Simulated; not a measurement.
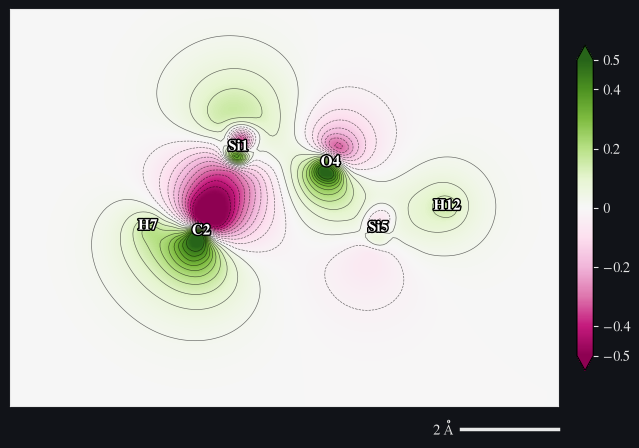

Figure 1: CH8OSi2. The HOMO−1 on the plane of atoms Si1, C2 and H7 (values in Å⁻³ᐟ²; the overall sign is arbitrary).

A transition-state structure; geometry: PBE0-D4/def2-TZVP.

Method: RKS PBE0-D4/def2-TZVPP.

```
atom    x (Å)    y (Å)    z (Å)
  Si   1.3113  -0.9096   0.0149
   C   1.5186   0.9569   0.1275
   H   0.0899  -1.6360  -0.8558
   O  -0.5902  -1.1769   0.0221
  Si  -1.9027  -0.1795  -0.2374
   H   1.6609  -1.3934   1.3936
   H   2.5837   1.1835   0.2419
   H   1.0039   1.3673   1.0011
   H   1.1683   1.4686  -0.7709
   H  -1.7042   0.5931  -1.4905
   H  -2.0260   0.7513   0.9105
   H  -3.1137  -1.0251  -0.3569
```

Q: Where does this orbital lie, and at what energy?

A: It lies mainly on C2 (about 30 %), Si1 (about 25 %), H6 (about 20 %) and O4 (about 10 %). Its energy is −8.77 eV.

Run time: the PBE0-D4/def2-TZVPP run behind this (12 atoms in its input) took 9 s on 4 threads of AMD EPYC. The command was `dft run in.yaml --threads 4 --pin off --events-out ev --progress --plain --max-ram 9574MiB`. The host was shared, so the time is rough. The program was a development build.
